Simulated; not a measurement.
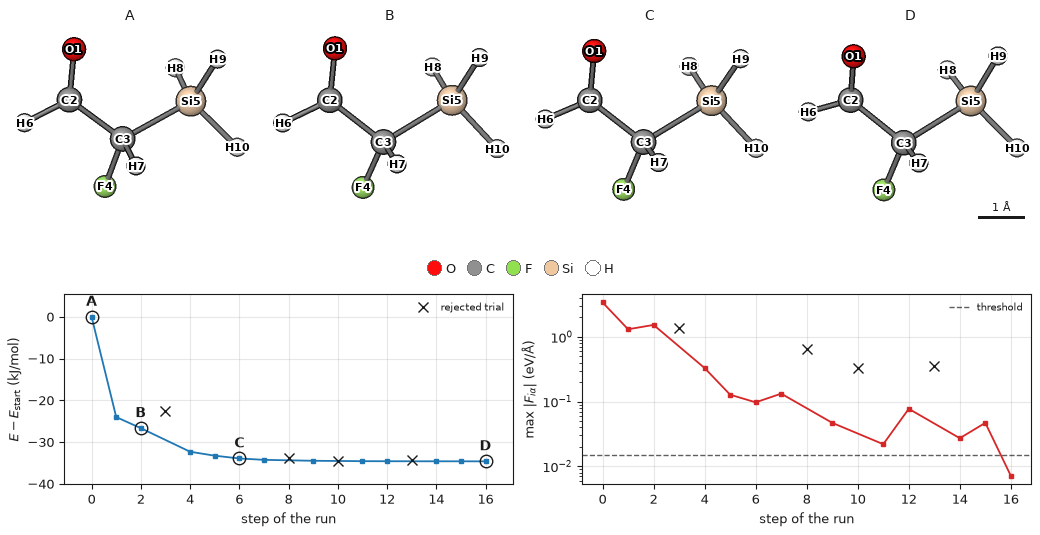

Frames of a relaxation of C2H5FOSi, marked on the history of the run. The picture is a ball-and-stick view, seen at a tilt.

The run was meant to prepare an end point of a later path (torsion) calculation, from a guessed geometry; whether the relaxed structure still is that end point isn't judged here.

All numbers below come from RKS B3LYP/6-31G* in the program. Set-up: no spin polarisation; force threshold 0.015 eV/Å; at most 40 steps.

### What happens along the run?

Over 12 accepted moves (16 points after the start) the energy falls by 34.6 kJ/mol. Largest force component: 3.4 eV/Å at the start, 0.0072 eV/Å at the end. The line search rejected the trial steps at points 3, 8, 10, 13 of the run, counted from 0. The atom that moves furthest after the best rigid fit is H6 (0.62 Å). Largest moves by element: H 0.62 Å, O 0.42 Å, C 0.15 Å, F 0.12 Å, Si 0.02 Å. Among the contacts that change: C3–Si5 1.845 → 1.926 Å, C3–H7 1.151 → 1.099 Å, O1–C2 1.165 → 1.211 Å, Si5–H8 1.444 → 1.484 Å. Bond angles that change, for instance: F4–C3–H7 100.0° → 108.7°, C2–C3–Si5 118.1° → 111.9°, C2–C3–H7 106.2° → 108.9°. Among other motions, groups turn about C2–C3 by about 35°. From step 0 to 2: H6 moves most (0.11 Å), energy −26.7 kJ/mol. From step 2 to 6: H6 moves most (0.29 Å), energy −7.25 kJ/mol. From step 6 to 16: H6 moves most (0.26 Å), energy −0.69 kJ/mol.

```tsv
step	E − E(0), kJ/mol	largest force component, eV/Å	note
0	0.00	3.4133	
1	-23.99	1.3129	
2	-26.65	1.5331	
3	-22.61	1.3619	rejected
4	-32.29	0.3302	
5	-33.24	0.1281	
6	-33.90	0.0976	
7	-34.23	0.1330	
8	-33.88	0.6615	rejected
9	-34.46	0.0471	
10	-34.40	0.3284	rejected
11	-34.55	0.0220	
12	-34.56	0.0775	
13	-34.36	0.3573	rejected
14	-34.58	0.0272	
15	-34.58	0.0471	
16	-34.59	0.0072
```

Cost: the B3LYP/6-31G* relaxation behind this (10 atoms in its input) needed 4.8 min of wall time on one thread (processor not recorded). Command: `dft run input.yaml --threads 1 --pin off --max-ram 2048MiB --backend cpu --events-out ev --progress --plain --runs-dir out`. The program was a development build.
